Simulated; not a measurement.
Input of the run:

```
crystal:
  lattice:
    - [0.0, 2.540987205, 2.540987205]
    - [2.540987205, 0.0, 2.540987205]
    - [2.540987205, 2.540987205, 0.0]
  atoms:
    - { symbol: Gd, position: [0.0, 0.0, 0.0], spin: 7.4, spin_axis: [0.0, 0.0, 1.0] }
basis:
  ecutwfc: 600
  ecutrho_ratio: 5
kpoints:
  mp_grid: { grid: [14, 14, 14] }
  band_path:
    path:
      - [[0.0, 0.0, 0.0], [0.5, 0.0, 0.5], [0.625, 0.25, 0.625]]
      - [[0.375, 0.375, 0.75], [0.0, 0.0, 0.0], [0.5, 0.5, 0.5], [0.5, 0.25, 0.75], [0.5, 0.0, 0.5]]
    npoints: 10
hamiltonian:
  xc: pbe
scf:
  occupations: { method: gaussian, width: 0.05 }
  lower_state_search: "off"
  n_extra_bands: 28
output:
  forces: true
  stress: true
  eigenvalues: true
  populations: true
  hubbard: { sites: [{ species: Gd, l: f }] }
  dos: { projected: true, de: 0.02, nscf_kmesh: { grid: [21, 21, 21] } }
  bader: true
magnetization:
  noncollinear: true
  spin_orbit: true
checkpoint:
  read: start.run
  write: ck
  compress: false
  write_wavefunctions: false
  write_every: 100000
```

How will the Gd f shell be filled?

Counting eigenvalues over 0.6 as filled, Gd has 7 filled f states (f⁷); the eigenvalues sum to 7.1.

The run is magnetic, with a net spin moment of 7.4 μB a cell, so time reversal doesn't pair the spinor levels. Open shells can settle in several states, and this one need not be the lowest.

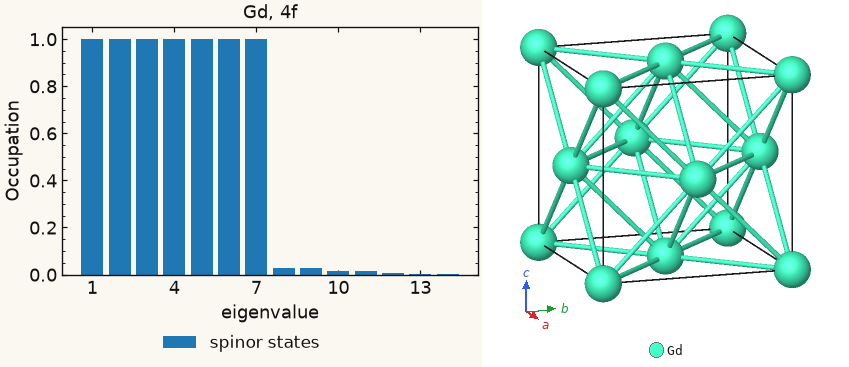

Eigenvalues of the local occupation matrix of the f shell (Löwdin-orthogonalised atomic projectors). The structure is drawn too.

Source: calculation with the program.

Timing: the PBE single point with spin-orbit coupling behind this needed 88 s (wall time) on 4 threads (processor not recorded). The program was a development build.
